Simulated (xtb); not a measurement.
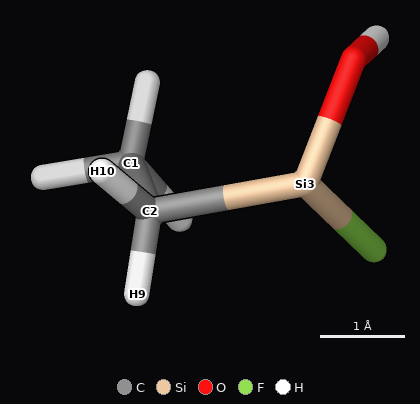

Fig. 1: The input geometry (stick view, seen at a tilt; atoms are numbered from 1 in the order of the input).

**C2H6FOSi: calculation of the molecule and its ions**

- system: C2H6FOSi, multiplicity 2, SMILES CC[Si](O)F
- method: GFN1-xTB (xtb 6.7.1)

The input (mol.coord):
```
$coord
     -1.463169584871     -1.132960731580     -1.475358318375  c
      1.442596136552     -0.990690810561     -1.018815604474  c
      2.106674242637      1.473292847720      1.705237832257  si
      0.268660473412      1.293974846028      4.166294304771  o
      0.624669757482      4.157423930342      0.384391080736  f
     -1.963835514055      0.735560776202     -2.366876301915  h
     -2.507711920805     -1.575574274216      0.012647936952  h
     -1.681026661148     -2.573232504998     -2.906285396107  h
      2.360466350901     -0.409443179970     -2.566650588906  h
      2.185730935061     -2.685470898444     -0.361559409699  h
     -1.366198288786      1.948625108478      4.176665121743  h
$end
```

File .CHRG:
```
0
```

File .UHF:
```
1
```

Machine: 1 thread of AMD EPYC (Zen 5), 16 GiB of memory available, shared host.

Run as:
```bash
xtb mol.coord --vipea --gfn 2 | tee run.log
```

Output:
```
* xtb version 6.7.1
   ID    Z sym.   atoms
    1    6 c      1, 2
    2   14 si     3
    3    8 o      4
    4    9 f      5
    5    1 h      6-11

           -------------------------------------------------
          |                Calculation Setup                |
           -------------------------------------------------

          program call               : xtb mol.coord --vipea --gfn 2
          coordinate file            : mol.coord
          omp threads                :                     1

           -------------------------------------------------
          |                 G F N 1 - x T B                 |
           -------------------------------------------------

      * Hamiltonian:
        H0-scaling (s, p, d)           1.850000    2.250000    2.000000
        zeta-weighting                 0.000000
      * Dispersion:
        s8                             2.400000
        a1                             0.630000
        a2                             5.000000
        s9                             0.000000
      * Repulsion:
        kExp                           1.500000
        rExp                           1.000000
      * Coulomb:
        alpha                          2.000000
        third order                    atomic
        anisotropic                    false
      * Halogen bond correction:
        rad-scale                      1.300000
        damping                        0.440000

          ...................................................
          :                      SETUP                      :
          :.................................................:
          :  # basis functions                  38          :
          :  # atomic orbitals                  37          :
          :  # shells                           23          :
          :  # electrons                        31          :
          :  # halogen bonds                     0          :
          :  max. iterations                   250          :
          :  Hamiltonian                  GFN1-xTB          :
          :  restarted?                      false          :
          :  GBSA solvation                  false          :
          :  PC potential                    false          :
          :  electronic temp.          300.0000000     K    :
          :  accuracy                    1.0000000          :
          :  -> integral cutoff          0.2500000E+02      :
          :  -> integral neglect         0.1000000E-07      :
          :  -> SCF convergence          0.1000000E-05 Eh   :
          :  -> wf. convergence          0.2000000E-04 e    :
          :  Broyden damping             0.4000000          :
          :  net charge                          0          :
          :  unpaired electrons                  1          :
          ...................................................

 iter      E             dE          RMSdq      gap      omega  full diag
   1    -19.3768677 -0.193769E+02  0.746E+00    4.39       0.0  T
   2    -19.3843333 -0.746564E-02  0.456E+00    4.48       1.0  T
   3    -19.3775592  0.677406E-02  0.673E-01    4.34       1.0  T
   4    -19.3857698 -0.821055E-02  0.199E-01    4.44       1.0  T
   5    -19.3860699 -0.300159E-03  0.370E-02    4.42       1.0  T
   6    -19.3860767 -0.672612E-05  0.126E-02    4.43       2.4  T
   7    -19.3860769 -0.189667E-06  0.180E-03    4.43      16.7  T
   8    -19.3860769 -0.149999E-07  0.310E-04    4.43      97.1  T
   9    -19.3860769 -0.336225E-09  0.740E-05    4.43     407.6  T
  10    -19.3860769 -0.670397E-11  0.239E-05    4.43    1262.7  T

   *** convergence criteria satisfied after 10 iterations ***

         #    Occupation            Energy/Eh            Energy/eV
      -------------------------------------------------------------
         1        2.0000           -0.7749827             -21.0884
       ...           ...                  ...                  ...
        10        2.0000           -0.5000064             -13.6059
        11        2.0000           -0.4907616             -13.3543
        12        2.0000           -0.4849357             -13.1958
        13        2.0000           -0.4794150             -13.0455
        14        2.0000           -0.4742112             -12.9039
        15        2.0000           -0.4424709             -12.0402
        16        1.0000           -0.3330099              -9.0617 (HOMO)
        17                         -0.1703754              -4.6361 (LUMO)
        18                         -0.1426872              -3.8827
        19                         -0.1210162              -3.2930
        20                         -0.0941554              -2.5621
        21                         -0.0704586              -1.9173
       ...                                ...                  ...
        37                          1.1162087              30.3736
      -------------------------------------------------------------
                  HL-Gap            0.1626345 Eh            4.4255 eV
             Fermi-level           -0.3197165 Eh           -8.6999 eV

 SCC (total)                   0 d,  0 h,  0 min,  0.007 sec
 SCC setup                      ...        0 min,  0.000 sec (  1.093%)
 Dispersion                     ...        0 min,  0.000 sec (  0.586%)
 classical contributions        ...        0 min,  0.000 sec (  0.274%)
 integral evaluation            ...        0 min,  0.002 sec ( 23.320%)
 iterations                     ...        0 min,  0.002 sec ( 30.396%)
 molecular gradient             ...        0 min,  0.003 sec ( 42.185%)
 printout                       ...        0 min,  0.000 sec (  2.010%)

         :::::::::::::::::::::::::::::::::::::::::::::::::::::
         ::                     SUMMARY                     ::
         :::::::::::::::::::::::::::::::::::::::::::::::::::::
         :: total energy             -19.205574861326 Eh    ::
         :: gradient norm              0.197372410755 Eh/a0 ::
         :: HOMO-LUMO gap              4.425511045185 eV    ::
         ::.................................................::
         :: SCC energy               -19.386076874305 Eh    ::
         :: -> electrostatic           0.060779119006 Eh    ::
         :: repulsion energy           0.184029815020 Eh    ::
         :: dispersion energy         -0.003527802041 Eh    ::
         :: halogen bond corr.         0.000000000000 Eh    ::
         :: add. restraining           0.000000000000 Eh    ::
         :: total charge               0.000000000000 e     ::
         :::::::::::::::::::::::::::::::::::::::::::::::::::::

           -------------------------------------------------
          |        vertical delta SCC IP calculation        |
           -------------------------------------------------

 iter      E             dE          RMSdq      gap      omega  full diag
   1    -18.8851091 -0.188851E+02  0.156E+00    2.98       0.0  T
   2    -18.9019146 -0.168054E-01  0.137E+00    2.33       1.0  T
   3    -18.9300081 -0.280935E-01  0.763E-01    2.69       1.0  T
   4    -18.9329999 -0.299182E-02  0.391E-01    2.57       1.0  T
   5    -18.9328303  0.169567E-03  0.117E-01    2.60       1.0  T
   6    -18.9330508 -0.220536E-03  0.190E-02    2.59       1.6  T
   7    -18.9330549 -0.403870E-05  0.758E-03    2.58       4.0  T
   8    -18.9330558 -0.903396E-06  0.534E-03    2.59       5.7  T
   9    -18.9330568 -0.103692E-05  0.380E-04    2.59      79.3  T
  10    -18.9330568  0.209038E-09  0.237E-04    2.59     127.2  T
  11    -18.9330568 -0.164580E-08  0.730E-05    2.59     412.9  T
  12    -18.9330568 -0.116099E-09  0.481E-05    2.59     626.2  T
     SCC iter.                  ...        0 min,  0.002 sec
     gradient                   ...        0 min,  0.003 sec
------------------------------------------------------------------------
empirical IP shift (eV):    4.8455
delta SCC IP (eV):    7.4818
------------------------------------------------------------------------
           -------------------------------------------------
          |        vertical delta SCC EA calculation        |
           -------------------------------------------------

 iter      E             dE          RMSdq      gap      omega  full diag
   1    -19.5201451 -0.195201E+02  0.300E+00    4.46       0.0  T
   2    -19.5834567 -0.633117E-01  0.195E+00    4.13       1.0  T
   3    -19.6022863 -0.188295E-01  0.140E+00    4.33       1.0  T
   4    -19.6038672 -0.158089E-02  0.824E-01    4.24       1.0  T
   5    -19.6040479 -0.180698E-03  0.122E-01    4.27       1.0  T
   6    -19.6041159 -0.680337E-04  0.372E-02    4.28       1.0  T
   7    -19.6041188 -0.294125E-05  0.522E-03    4.28       5.8  T
   8    -19.6041189 -0.893445E-07  0.161E-03    4.28      18.7  T
   9    -19.6041189 -0.107147E-07  0.262E-04    4.28     115.1  T
  10    -19.6041190 -0.447400E-09  0.700E-05    4.28     430.5  T
  11    -19.6041190 -0.196501E-10  0.167E-05    4.28    1807.2  T
     SCC iter.                  ...        0 min,  0.002 sec
     gradient                   ...        0 min,  0.003 sec
------------------------------------------------------------------------
empirical EA shift (eV):    4.8455
delta SCC EA (eV):    1.0877
------------------------------------------------------------------------
           -------------------------------------------------
          |                Property Printout                |
           -------------------------------------------------

    * Orbital Energies and Occupations

         #    Occupation            Energy/Eh            Energy/eV
      -------------------------------------------------------------
         1        2.0000           -0.5533441             -15.0573
       ...           ...                  ...                  ...
         4        2.0000           -0.4021711             -10.9436
         5        2.0000           -0.3954269             -10.7601
         6        2.0000           -0.3484520              -9.4819
         7        2.0000           -0.3426105              -9.3229
         8        2.0000           -0.3277422              -8.9183
         9        2.0000           -0.3136139              -8.5339
        10        2.0000           -0.2907260              -7.9111
        11        2.0000           -0.2840249              -7.7287
        12        2.0000           -0.2793523              -7.6016
        13        2.0000           -0.2684736              -7.3055
        14        2.0000           -0.2583751              -7.0307
        15        2.0000           -0.2235076              -6.0820
        16        2.0000           -0.1099030              -2.9906 (HOMO)
        17                          0.0472557               1.2859 (LUMO)
        18                          0.0499681               1.3597
        19                          0.0730852               1.9887
        20                          0.0996936               2.7128
        21                          0.1190530               3.2396
        22                          0.1250692               3.4033
        23                          0.1469980               4.0000
        24                          0.1690008               4.5987
        25                          0.2430094               6.6126
        26                          0.3012522               8.1975
        27                          0.3346745               9.1070
       ...                                ...                  ...
        37                          1.3537354              36.8370
      -------------------------------------------------------------
                  HL-Gap            0.1571587 Eh            4.2765 eV
             Fermi-level           -0.0313236 Eh           -0.8524 eV

  Mulliken/CM5 charges         n(s)   n(p)   n(d)
     1c    -0.07420 -0.23147   0.983  3.091  0.000
     2c    -0.16764 -0.26346   1.003  3.165  0.000
     3si   -0.05104 -0.12408   1.445  1.929  0.677
     4o    -0.55151 -0.73544   1.655  4.897  0.000
     5f    -0.39778 -0.38527   1.813  5.584  0.000
     6h     0.00431  0.05405   0.996  0.000  0.000
     7h     0.01052  0.07758   0.989  0.000  0.000
     8h    -0.03628  0.01682   1.036  0.000  0.000
     9h    -0.01069  0.05987   1.011  0.000  0.000
    10h    -0.02684  0.03824   1.027  0.000  0.000
    11h     0.30114  0.49316   0.699  0.000  0.000

Wiberg/Mayer (AO) data.
largest (>0.10) Wiberg bond orders for each atom

 ---------------------------------------------------------------------------
     #   Z sym  total        # sym  WBO       # sym  WBO       # sym  WBO
 ---------------------------------------------------------------------------
     1   6 c    3.990 --     7 h    0.993     2 c    0.992     8 h    0.991
                             6 h    0.988
     2   6 c    3.894 --     1 c    0.992     9 h    0.971    10 h    0.967
                             3 si   0.932
     3  14 si   3.366 --     4 o    1.256     5 f    0.995     2 c    0.932
     4   8 o    2.161 --     3 si   1.256    11 h    0.867
     5   9 f    1.049 --     3 si   0.995
     6   1 h    1.012 --     1 c    0.988
     7   1 h    1.011 --     1 c    0.993
     8   1 h    1.019 --     1 c    0.991
     9   1 h    1.028 --     2 c    0.971
    10   1 h    1.034 --     2 c    0.967
    11   1 h    0.937 --     4 o    0.867
 ---------------------------------------------------------------------------

Topologies differ in total number of bonds
Writing topology from bond orders to xtbtopo.mol

 dipole moment from electron density (au)
     X       Y       Z
  -2.6355  -1.9718  -1.3652  total (Debye):    9.057

           -------------------------------------------------
          | TOTAL ENERGY              -19.423616937102 Eh   |
          | GRADIENT NORM               0.204826513705 Eh/α |
          | HOMO-LUMO GAP               4.276504774493 eV   |
           -------------------------------------------------

------------------------------------------------------------------------
------------------------------------------------------------------------
 total:
 *  cpu-time:     0 d,  0 h,  0 min,  0.025 sec
 * ratio c/w:     1.000 speedup
 SCF:
 *  cpu-time:     0 d,  0 h,  0 min,  0.020 sec
 * ratio c/w:     1.000 speedup
```

Standard error:
```
normal termination of xtb
```

Results in brief:

| quantity | value |
| --- | --- |
| outcome | converged |
| electrons treated | 31 |
| total energy | −19.205575 hartree |
| dispersion energy | −0.003528 hartree |
| basis functions | 38 |
| peak memory | 0.072 GiB |
